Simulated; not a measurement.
# Is the response still linear at 0.3 V/Å? 2H-WSTe bilayer, 2H (AA')

The dipole of a slab grows in proportion to a weak field along its normal. Does the weak-field slope carry to a strong field?

How it was computed: unnamed code, plane waves with PAW datasets (the program's set soft_2), PBE-D3(BJ); atoms held at their relaxed places, 18 Å of vacuum, dipole correction, cell area 9.57 Å², 18×18 k-points, smearing 0.02585 eV. Without field the slab has a gap of 0.11 eV.

| run | field (V/Å) | dipole (e·Å) |
| --- | --- | --- |
| run 1 | −0.10 | −0.19883 |
| run 2 | 0.00 | −0.13609 |
| run 3 | 0.10 | −0.07228 |
| run 4 | 0.30 | ? |

**Question.** What value belongs in the row marked “?”, and how far can the other rows tell?

A least-squares line through the 3 rows shown has slope 0.632750 and intercept −0.135733; no row lies more than 0.00036 e·Å off it. A perfect conductor with that slope would be 180.95 × 0.63275 / 9.57 = 11.96 Å thick. At 0.30 it gives 0.632750 × 0.30 + (−0.135733) = 0.05409 e·Å, beyond the rows fitted. Rounding and scatter of the rows alone allow about ±0.00107 e·Å there.

The run itself gives 0.05731 e·Å: a miss of +0.00322 e·Å. That is 1.7 % of the induced dipole, a small departure from the straight line; meanwhile the gap has gone from 0.11 eV to under 0.05 eV.

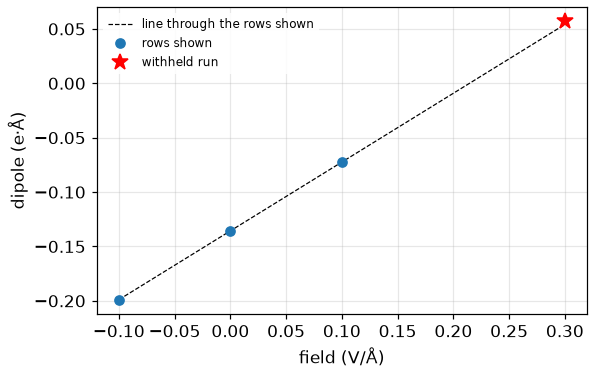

The fit and the withheld run.

Caveats: Ions are held, so this is the electronic response. Of the series that stay linear within 1 %, this collection keeps about one in seven, and it keeps all that bend. In the strongest field, at least, the program warns that the far vacuum lies low against the Fermi level, so charge may spill into it, by an amount that depends on the cell's height. With a small gap or none the response hangs on mesh and smearing, which were not varied here. Spin-orbit coupling is left out, which changes the bands of elements this heavy.

Wall times in the study that this comes from, which may hold more runs than are used here (PBE-D3(BJ), TeWS, 6 atoms, cutoff 420 eV), all on 4 threads of AMD EPYC (Zen 3), shared host:

| run | k-mesh | runs | wall time |
| --- | --- | --- | --- |
| cell relaxation | 12×12×1 | 1 | 3.5 min |
| SCF, bands and DOS | 18×18×1 | 1 | 40 s |
| SCF and bands | 18×18×1 | 4 | 46 to 49 s each |
